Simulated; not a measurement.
La3Cu: single-point calculation

The run: single-point calculation of La3Cu (P6₃/mmc, 8 atoms in the cell). Method and program: DFT with r2SCAN, PAW plane waves, Ueff = 2.31 eV on Cu d, no spin polarisation.

The structure is a generated one, with these elements put on the sites of a known structure type; it need not be a known phase. Figures and captions count atoms from 1; the log counts them from 0 in places.

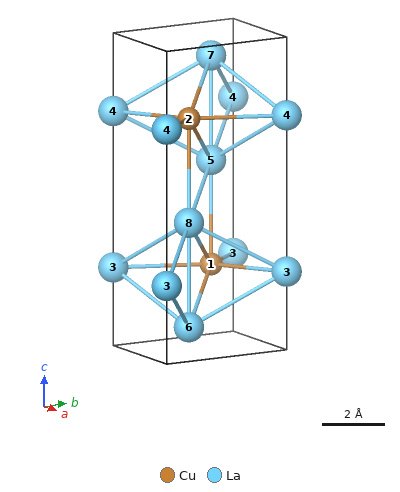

**Figure 1.** The structure as given in the input (ball-and-stick view of the cell of the calculation, seen slightly off an axis; atoms are numbered from 1 in the order of the input).

**Input file**
```yaml
crystal:
  lattice:
    - [5.744191, 0.0, 0.0]
    - [-2.872096, 4.97462, 0.0]
    - [0.0, 0.0, 10.179913]
  atoms:
    - { symbol: Cu, position: [0.3333, 0.6667, 0.25] }
    - { symbol: Cu, position: [0.6666, 0.3333, 0.75] }
    - { symbol: La, position: [0.0, 0.0, 0.25] }
    - { symbol: La, position: [0.0, 0.0, 0.75] }
    - { symbol: La, position: [0.3333, 0.6667, 0.583] }
    - { symbol: La, position: [0.6666, 0.3333, 0.083] }
    - { symbol: La, position: [0.3333, 0.6667, 0.917] }
    - { symbol: La, position: [0.6667, 0.3334, 0.417] }
  symmetry: { tolerance: 0.0003 }
kpoints:
  mp_grid: { grid: [4, 4, 2], shift: [0, 0, 0] }
magnetization:
  spin_polarized: false
scf:
  occupations: { method: fermi_dirac }
hamiltonian:
  pseudopotentials: { kind: paw }
  xc: r2scan
  hubbard:
    projectors: all-electron-ortho-atomic
    sites: [{ species: Cu, l: d, u_eff: 2.31 }]
basis:
  ecutwfc: 500
output:
  forces: true
  stress: true
  eigenvalues: true
  write_density: true
  write_potential: true
  elf: true
  volumetric_format: npy
```

Run on 1 thread of an Arm (aarch64) CPU, shared host.

Launched with:
```bash
dft run input.yaml --threads 1 --pin off --max-ram 2560MiB --backend cpu --events-out ev --progress --plain --runs-dir out
```

**What the program printed**
```
Warning: the atoms were moved onto the symmetric positions of the space group found under crystal.symmetry.tolerance 3.0e-4 (fractional; no operation is sought that the atoms, as they stand in a round, miss by more than twice it, and no atom is moved by as much as it), and the run uses the moved positions. Before a round's move an operation carried an atom to 6.46e-4 Å from where it should land, the largest such distance. Atom 0 (counting from 0) moved farthest, by 3.32e-4 Å; the longest move in fractions of the cell, of whichever atom, is 0.24 of the tolerance, in 1 round. To run the atoms as typed, lower crystal.symmetry.tolerance until the operations that they miss are no longer found, or set crystal.symmetry.detect: false (a key that needs symmetry detection or time reversal refuses this as the deck is read). The positions used, in the order of the run's atom list: position: [0.3333333333333333, 0.6666666666666666, 0.25]; position: [0.6666666666666667, 0.3333333333333333, 0.75]; position: [-2.7755575615628914e-17, 1.2720740801865082e-17, 0.25]; position: [-2.7755575615628914e-17, 1.2720740801865082e-17, 0.75]; position: [0.3333333333333333, 0.6666666666666666, 0.583]; position: [0.6666666666666667, 0.3333333333333333, 0.083]; position: [0.3333333333333333, 0.6666666666666666, 0.917]; position: [0.6666666666666667, 0.3333333333333333, 0.417]; The lattice was moved too: crystal.lattice misses the space group found at crystal.symmetry.tolerance 3.0e-4 in a digit that the deck types, which is why this is a warning: making the lattice exact moves one of its numbers by a whole unit of that number's last typed decimal, or more. The operation that it misses by the most changes a squared length by the fraction 1.73e-6. The run uses the lattice that is a stretch of the typed one, with no rotation, onto the one that keeps every operation to a double's rounding (on a very oblique basis the stretch itself rounds by more); the deck's lattice vector that moved farthest moved by 2.71e-6 Å. To run the lattice as typed, set crystal.symmetry.tolerance under 2.01e-7, the least fraction by which an operation that the lattice misses changes a squared length (the same key also sets how far an atom may lie from its image, so lowering it can lose operations that the atoms keep only within it), or set crystal.symmetry.detect: false, as for the atoms. crystal.lattice made exact, in Å and degrees: [[5.744193696116736, 2.8867513460438664e-7, 0.0], [-2.872097098058368, 4.974617520757956, 0.0], [0.0, 0.0, 10.179913]]. Pasted over the deck's crystal.lattice, beside positions in fractional coordinates, it runs the same cell (given as lengths and angles, that cell in the form's own orientation, a rigid turn of the misfit's size from the one run here, for which a checkpoint.post_process_only pass over this run's state can be refused: where this run relaxes nothing, give such a pass this deck's own crystal.lattice, as typed; behind a relaxation, as crystal.lattice, the state's own cell, identity.cell in its checkpoint.json), and a matrix so pasted ends this notice, except on a very skew basis of the lattice, where the rounding of the pasted numbers themselves can read as a misfit: the cell is then moved again, and that move is told again. The lattice as run is in this notice's lattice.as_run_ang field (Run.prep()["deck_notices"] in Python, the deck_notice line of an events file, deck_notices of dft run --dry-run=json, or deck_notices in record.json in the deck's checkpoint.write directory).
Cu: projections on atomic orbitals take those of the free atom [Ne] 3s2 3p6 3d10 4s1, of charge +0.00 (hamiltonian.pseudopotentials.projection_atoms); the dataset's partial waves leave at most 2.0e-6 of an orbital's norm unspanned inside its sphere
La: projections on atomic orbitals take those of the free atom [Kr 4d10] 4f0 5s2 5p6 5d1 6s2, of charge +0.00 (hamiltonian.pseudopotentials.projection_atoms); the dataset's partial waves leave at most 1.9e-5 of an orbital's norm unspanned inside its sphere
Engine: dft, aarch64-unknown-linux-gnu
Pseudopotentials: kind: paw
Pseudopotential: Cu, paw, valence charge 19, recommended cutoff 500 eV (meta_gga), Cu.paw
Pseudopotential: La, paw, valence charge 11, recommended cutoff 500 eV (meta_gga), La.paw
Functional definition: r2SCAN
  parameter k0 = 0.174
  parameter k1 = 0.065
  parameter a1 = 4.9479
  exchange = r2scan_x(k0 = k0, k1 = k1, a1 = a1)
  correlation = r2scan_c
Crystal: 8 atoms, lattice volume = 290.893 Å³
Basis set: ecut = 500 eV, 7417 PW (Γ), exchange–correlation on 180×180×300 points (64 copies of the dense FFT grid, shifted against one another)
Bands: 63, of which v1, the nominal top of the filled ones, is band 52 counted from 1 (51 counted from 0)
Symmetry: 24 space group operations
Space group: P63/mmc (ITA 194), of the structure as read, at distance tolerance 2.0e-3 Å
k-points: 8 of 32
Non-local potential: Cu, projectors of the file, l = 0: 3, l = 1: 2, l = 2: 3, l = 3: 1
Non-local potential: La, projectors of the file, l = 0: 3, l = 1: 2, l = 2: 2, l = 3: 3
PAW form: soft (Blöchl's): semilocal exchange-correlation on the pseudo side does not see the compensation charge
PAW frozen core: Cu, regenerated for the run's functional (the file was generated under x = pbe(κ = 0.804, μ = 0.2195149727645171), c = pbe(β = 0.06672455060314922))
PAW frozen core: La, regenerated for the run's functional (the file was generated under x = pbe(κ = 0.804, μ = 0.2195149727645171), c = pbe(β = 0.06672455060314922))
PAW one-centre angular grid: Cu, 590 points (default); XC on 160 Gauss nodes
PAW one-centre angular grid: La, 974 points (default); XC on 160 Gauss nodes
Initial density: superposition of atomic densities (chi_scale 0.1, normalization cell, long waves of neutral atoms under a Hubbard term (reshape's long-wave potential 0.00 eV rms, cloud 3.39 Å wide))
Initial wavefunctions: pseudopotential atomic-orbital guess
Functional: x = r2scan, c = r2scan; τ floored in thin density (d = 2e-4 eV/Å³)
SCF iter   1: F=—  HF=-50916.203874 eV  |F-HF|=—  |Δ(HF+E_count)|=         —  Δρ=8.00e-1  dr2=1.96e3  dr2_τ=7.73e0  ethr=3.10e-3  ⟨swp⟩=7.1  Hψ=4790  notcnv=0
automatic band count: the SCF goes on with 74 bands, as 63 were too few: the levels above may hold too much charge
preconditioner: auto → Kerker (q_TF=auto, 2.298 Å⁻¹)  [metal: Δε(μ)=0.019 eV  Ē_g=2.332 eV  σ=0.100 eV  W_gap=0.05  n_scr=66 (ndim 8)  ℏωp=13.8 eV  f_vac=0.000  D(μ)=15.08/eV (n_scr^D=134)]
SCF iter   2: F=—  HF=-51162.429476 eV  |F-HF|=—  |Δ(HF+E_count)|=    2.46e2  Δρ=5.36e-1  dr2=5.82e2  dr2_τ=5.23e0  ethr=3.10e-3  ⟨swp⟩=11.9  Hψ=6443  notcnv=0  defer=2
SCF iter   3: F=—  HF=-50903.792673 eV  |F-HF|=—  |Δ(HF+E_count)|=    2.59e2  Δρ=3.12e-1  dr2=2.04e2  dr2_τ=7.00e-1  ethr=3.10e-3  ⟨swp⟩=11.4  Hψ=2874  notcnv=0  defer=23
SCF iter   4: F=—  HF=-50855.340695 eV  |F-HF|=—  |Δ(HF+E_count)|=    4.85e1  Δρ=1.32e-1  dr2=4.77e1  dr2_τ=3.51e-1  ethr=3.10e-3  ⟨swp⟩=11.8  Hψ=2597  notcnv=0  defer=18
SCF iter   5: F=—  HF=-50859.498656 eV  |F-HF|=—  |Δ(HF+E_count)|=    4.16e0  Δρ=1.41e-1  dr2=4.62e1  dr2_τ=9.33e-2  ethr=3.10e-3  ⟨swp⟩=8.4  Hψ=1955  notcnv=0  defer=16
SCF iter   6: F=—  HF=-50852.175224 eV  |F-HF|=—  |Δ(HF+E_count)|=    7.32e0  Δρ=8.14e-2  dr2=1.76e1  dr2_τ=5.73e-2  ethr=3.10e-3  ⟨swp⟩=8.6  Hψ=1756  notcnv=0  defer=18
SCF iter   7: F=—  HF=-50849.197722 eV  |F-HF|=—  |Δ(HF+E_count)|=    2.98e0  Δρ=3.82e-2  dr2=4.87e0  dr2_τ=2.38e-2  ethr=3.10e-3  ⟨swp⟩=7.1  Hψ=1372  notcnv=0  defer=11
SCF iter   8: F=—  HF=-50848.687249 eV  |F-HF|=—  |Δ(HF+E_count)|=   5.10e-1  Δρ=2.43e-2  dr2=2.10e0  dr2_τ=1.06e-2  ethr=3.10e-3  ⟨swp⟩=3.9  Hψ=875  notcnv=0  defer=6
SCF iter   9: F=—  HF=-50848.404455 eV  |F-HF|=—  |Δ(HF+E_count)|=   2.83e-1  Δρ=1.26e-2  dr2=5.07e-1  dr2_τ=2.22e-3  ethr=2.02e-3  ⟨swp⟩=5.8  Hψ=1028  notcnv=0  defer=13
SCF iter  10: F=—  HF=-50848.330255 eV  |F-HF|=—  |Δ(HF+E_count)|=   7.42e-2  Δρ=3.49e-3  dr2=2.83e-2  dr2_τ=1.11e-4  ethr=4.87e-4  ⟨swp⟩=4.9  Hψ=1196  notcnv=0  defer=5
SCF iter  11: F=—  HF=-50848.327633 eV  |F-HF|=—  |Δ(HF+E_count)|=   2.62e-3  Δρ=1.31e-3  dr2=4.38e-3  dr2_τ=1.18e-5  ethr=2.72e-5  ⟨swp⟩=2.2  Hψ=802  notcnv=0
SCF iter  12: F=—  HF=-50848.327054 eV  |F-HF|=—  |Δ(HF+E_count)|=   5.79e-4  Δρ=2.62e-4  dr2=2.04e-4  dr2_τ=2.31e-6  ethr=4.22e-6  ⟨swp⟩=2.0  Hψ=804  notcnv=0
SCF iter  13: F=—  HF=-50848.327019 eV  |F-HF|=—  |Δ(HF+E_count)|=   3.46e-5  Δρ=3.00e-5  dr2=3.39e-6  dr2_τ=1.77e-7  ethr=1.96e-7  ⟨swp⟩=2.0  Hψ=814  notcnv=0
SCF iter  14: F=—  HF=-50848.326805 eV  |F-HF|=—  |Δ(HF+E_count)|=   2.15e-4  Δρ=1.26e-5  dr2=4.36e-7  dr2_τ=6.26e-9  ethr=3.26e-9  ⟨swp⟩=4.8  Hψ=1387  notcnv=0
SCF iter  15: F=-50848.326805 eV  HF=-50848.326805 eV  |F-HF|=1.04e-7  |Δ(HF+E_count)|=   1.14e-7  Δρ=6.50e-6  dr2=9.16e-8  dr2_τ=1.78e-9  ethr=9.62e-11  ⟨swp⟩=35.9  Hψ=8170  notcnv=0
SCF 1 converged in 15 iterations: F = -50848.326805 eV  dr2 = 9.16e-8
  Residual-converged pass: ⟨swp⟩=1.0  Hψ=624  notcnv=0  max |occ|·‖R‖ = 6.9e-9 eV (tolerance 1.0e-8 eV)  dr2=9.16e-8  dr2_τ=1.78e-9  dr2_onsite=4.93e-8  max |Δocc| = 3.8e-11
  greatest PAW one-centre occupation: 1.000 electrons in one spin orbital (limit 2), on the Cu atom at site 1 (counted from 0), in its partial waves of l = 0
```

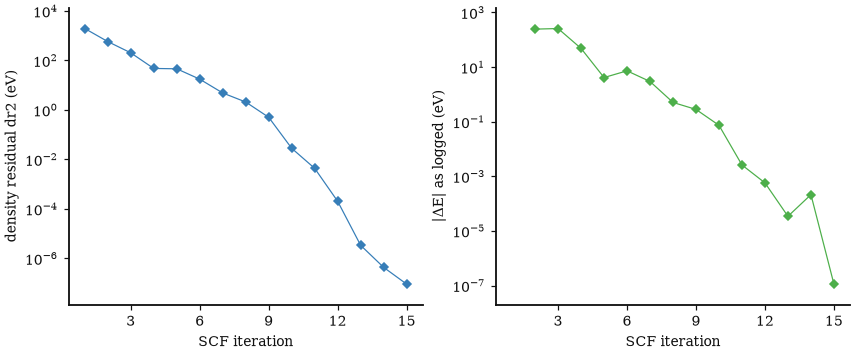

**Figure 2.** Convergence of the self-consistent field: density residual dr2 and size of the energy change against the SCF iteration. The residual falls at every step.

```
SCF converged after 15 iterations
Free energy (F): -50848.326805 eV
Harris-Foulkes:  -50848.326805 eV  (|F-HF|=1.04e-7)
Internal energy: -50847.874315 eV  (E = F + TS)
E sigma→0 (E₀):  -50848.100560 eV
Entropy (-TS):   -0.452490 eV (-56.561 meV/atom)
Fermi energy:    9.504571 eV
--- Per-component energies (eV) ---
  E_band       = -1461.080843
  E_kinetic    = 1737.584032
  E_local      = -14835.274204  (includes V_loc(G=0)·N_el)
  E_nonlocal   = 1358.672646
  E_hartree    = 6399.336886
  E_xc         = -946.893939
  E_vxc        = -1193.952575  (∫ρ·V_xc dr)
  E_hubbard    = 0.478045  (on-site DFT+U / exact-exchange correction)
  E_vhub       = -21.655515  (the Hubbard potential's part of the band-sum identity)
  E_paw        = -35988.102796  (= ΣΔE_a)
  E_vpaw       = -1372.719225  (= ΣTr[D̂ρ^β])
  E_aug_tail   = 0.000294  (compensation charges beyond the density's cutoff)
  E_vtau       = 67.555024  (kinetic-family band-sum trace: ∫τ·v_τ [+ j·A + Jᵃ·Aᵃ] dr)
  E_ewald      = -8573.484137
  E_core_change = -0.191142  (= ΣΔE_core)
  E_smearing   = -0.452490  (= −TS)
  E_closure    = 0.000000  (closes the sum)
  Σ components = -50848.326805   (vs F -50848.326805, Δ=0.00e0)
--- Forces (eV/Å), atoms counted from 1 ---
  atom   1  Cu     0.00000000     0.00000000     0.00000000
  atom   2  Cu    -0.00000000     0.00000000     0.00000000
  atom   3  La    -0.00000000     0.00000000     0.00000000
  atom   4  La     0.00000000     0.00000000     0.00000000
  atom   5  La     0.00000000     0.00000000    -0.14565094
  atom   6  La     0.00000000    -0.00000000    -0.14565094
  atom   7  La     0.00000000     0.00000000     0.14565094
  atom   8  La    -0.00000000    -0.00000000     0.14565094
  max |Σ_I F_I| component: 1.16e-17 eV/Å
--- Stress (GPa, compression-positive) ---
       -4.852602      -0.000000       0.000000
       -0.000000      -4.852602       0.000000
        0.000000       0.000000      -5.206376
  P = ⅓ Tr σ = -4.9705 GPa (-49.705 kbar)
--- Band table (eV; the first three rows and the last of 8) ---
  k-point 0: bands = ["-106.0494", "-106.0494", "-61.8815", "-61.8815", "-61.8811", "-61.8811", "-61.8811", "-61.8811", "-24.9074", "-24.8451", "-24.7562", "-24.7365", "-24.6917", "-24.6476", "-8.5009", "-8.4399", "-8.4399", "-8.3889", "-8.2854", "-8.2854", "-8.1854", "-8.1854", "-8.0855", "-8.0771", "-7.9072", "-7.9072", "-7.8179", "-7.8179", "-7.7000", "-7.7000", "-7.6963", "-7.5381", "5.2859", "6.2341", "6.3193", "6.3193", "6.3683", "6.3683", "6.3910", "6.4093", "6.4096", "6.4096", "6.4103", "6.4103", "8.0328", "8.0328", "8.0423", "8.6782", "8.9499", "8.9499", "9.1598", "9.1598", "9.6256", "9.6256", "9.7181", "9.7380", "9.7380", "9.7649", "10.4737", "10.4737", "10.9270", "10.9400", "11.0219", "11.0219", "11.1170", "11.1170", "11.1177", "11.1348", "11.1567", "11.2810", "11.2829", "11.2829", "11.2981", "11.3079"]
  k-point 1: bands = ["-106.0494", "-106.0494", "-61.8815", "-61.8815", "-61.8811", "-61.8811", "-61.8811", "-61.8811", "-24.8817", "-24.8817", "-24.7413", "-24.7413", "-24.6694", "-24.6694", "-8.4493", "-8.4493", "-8.3875", "-8.3875", "-8.3875", "-8.3875", "-8.0767", "-8.0767", "-8.0425", "-8.0425", "-8.0425", "-8.0425", "-7.7379", "-7.7379", "-7.7379", "-7.7379", "-7.6181", "-7.6181", "5.7703", "5.7703", "6.3292", "6.3292", "6.3292", "6.3292", "6.3659", "6.3659", "6.4175", "6.4175", "6.4175", "6.4175", "8.3634", "8.3634", "8.3634", "8.3634", "8.4690", "8.4690", "9.3439", "9.3439", "9.6277", "9.6277", "9.6277", "9.6277", "9.9151", "9.9151", "9.9151", "9.9151", "11.0386", "11.0386", "11.1604", "11.1604", "11.1604", "11.1604", "11.1723", "11.1723", "11.1981", "11.1981", "11.2484", "11.2484", "11.2484", "11.2484"]
  k-point 2: bands = ["-106.0494", "-106.0494", "-61.8815", "-61.8815", "-61.8811", "-61.8811", "-61.8811", "-61.8811", "-24.8796", "-24.8319", "-24.7514", "-24.7424", "-24.7189", "-24.6614", "-8.6040", "-8.5097", "-8.5022", "-8.3764", "-8.3032", "-8.2851", "-8.2125", "-8.1712", "-8.1127", "-7.9408", "-7.8688", "-7.8626", "-7.8435", "-7.7930", "-7.7690", "-7.6696", "-7.5883", "-7.5510", "5.7866", "6.2511", "6.3106", "6.3230", "6.3372", "6.3374", "6.3770", "6.3785", "6.3809", "6.3882", "6.4152", "6.5622", "7.6647", "8.1869", "8.4250", "8.6887", "9.1475", "9.2481", "9.4051", "9.4152", "9.5463", "9.5885", "9.6497", "9.9637", "10.0595", "10.2126", "10.2702", "10.6635", "10.6803", "10.8799", "10.8884", "10.9385", "10.9789", "11.0986", "11.1280", "11.1525", "11.1880", "11.1946", "11.2084", "11.2134", "11.2268", "11.2778"]
  k-point 7: bands = ["-106.0494", "-106.0494", "-61.8815", "-61.8815", "-61.8811", "-61.8811", "-61.8811", "-61.8811", "-24.8230", "-24.8230", "-24.7713", "-24.7713", "-24.6990", "-24.6990", "-8.6100", "-8.6100", "-8.4740", "-8.4740", "-8.3693", "-8.3693", "-8.1688", "-8.1688", "-7.9454", "-7.9454", "-7.8718", "-7.8718", "-7.8075", "-7.8075", "-7.6841", "-7.6841", "-7.5536", "-7.5536", "6.2907", "6.2907", "6.3372", "6.3372", "6.3498", "6.3498", "6.3778", "6.3778", "6.3948", "6.3948", "6.5751", "6.5751", "8.1697", "8.1697", "8.6765", "8.6765", "8.7918", "8.7918", "9.1908", "9.1908", "9.8322", "9.8322", "10.0569", "10.0569", "10.2071", "10.2071", "10.3516", "10.3516", "10.7936", "10.7936", "11.0168", "11.0168", "11.0416", "11.0416", "11.0914", "11.0914", "11.1537", "11.1537", "11.1839", "11.1839", "11.2138", "11.2138"]
Occupation matrices written to [file]
```

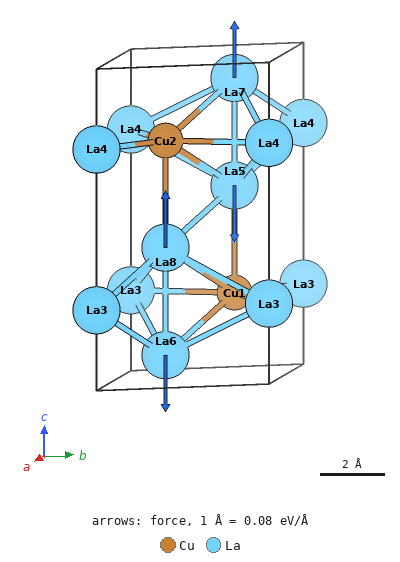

**Figure 3.** Forces on the atoms as blue arrows (ball-and-stick view of the cell of the calculation, seen slightly off an axis; atoms are numbered from 1 in the order of the input). The largest act on La5, La6, La7, La8 (0.15 eV/Å). The geometry is not a stationary point of this energy.

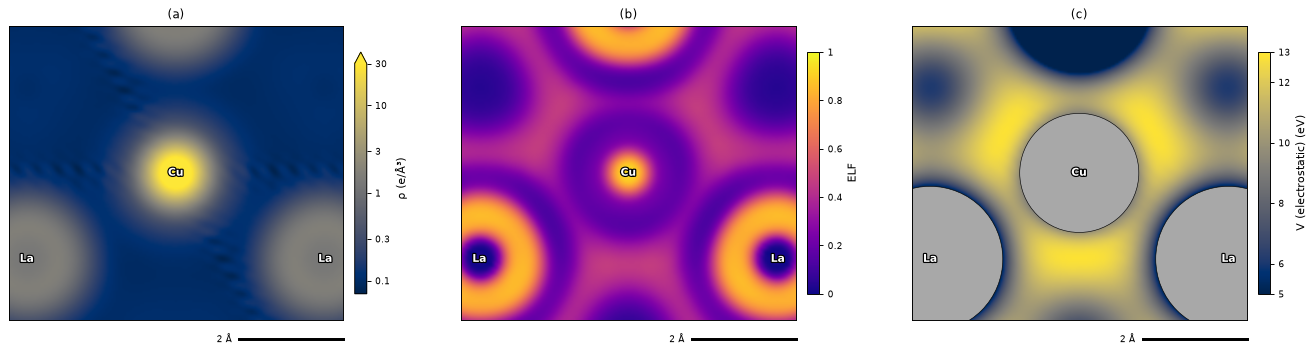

**Figure 4.** (a) valence pseudo-density; (b) ELF; (c) electrostatic potential energy of an electron on the (001) plane of the conventional cell. Grey discs, where drawn, cover atomic cores. The section cuts through Cu and La sites. La–Cu (3.32 Å): ρ is about 0.12 e/Å³ halfway; the ELF is about 0.15 at the midpoint (no localised pair between them). Away from the nuclei the density in this plane falls to 0.07 e/Å³ at its lowest. The strong features right at Cu and La lie inside the PAW spheres (semicore, d or f shells) and say nothing about bonding. Outside the cores the potential energy rises away from the atoms and is highest about 1.6 Å from the nearest atoms; outside the discs it spans about 8 eV, and its zero is arbitrary. The fields are those of the smooth PAW valence density.

**Summary**

```tsv
quantity	value
outcome	converged
space group (tolerance 0.01 Å)	P6₃/mmc (194)
electrons treated	104
free energy	−50848.3268 eV
Fermi energy	9.505 eV
pressure	−4.97 GPa
largest force (length of the vector)	0.146 eV/Å
wall time	65 s
peak memory	1.5 GiB
```

**Remarks**

The program warns: the structure was made exactly symmetric.
